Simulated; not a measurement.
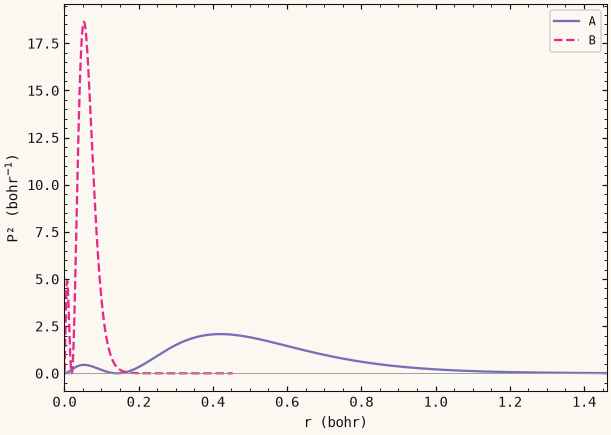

Two nuclei with the same 15 electrons, [Ne] 3s2 3p3 (high spin), were computed: No⁸⁷⁺; P. Method: non-relativistic Kohn-Sham, PBE, spin-polarised, spherical densities, point nucleus; computed with the in-house radial solver.

The plot shows P² of the 2s up orbital in both runs.

Q: Assign A and B.

Answer: A is P (⟨r⟩ = 0.522 bohr, eigenvalue −172.7 eV); B is No⁸⁷⁺ (⟨r⟩ = 0.0611 bohr, eigenvalue −30.13 keV). The larger nuclear charge pulls the orbital in.

Of two timed runs behind this, the shorter needed 0.11 s of wall time and the longer 0.13 s, on one thread (processor not recorded).
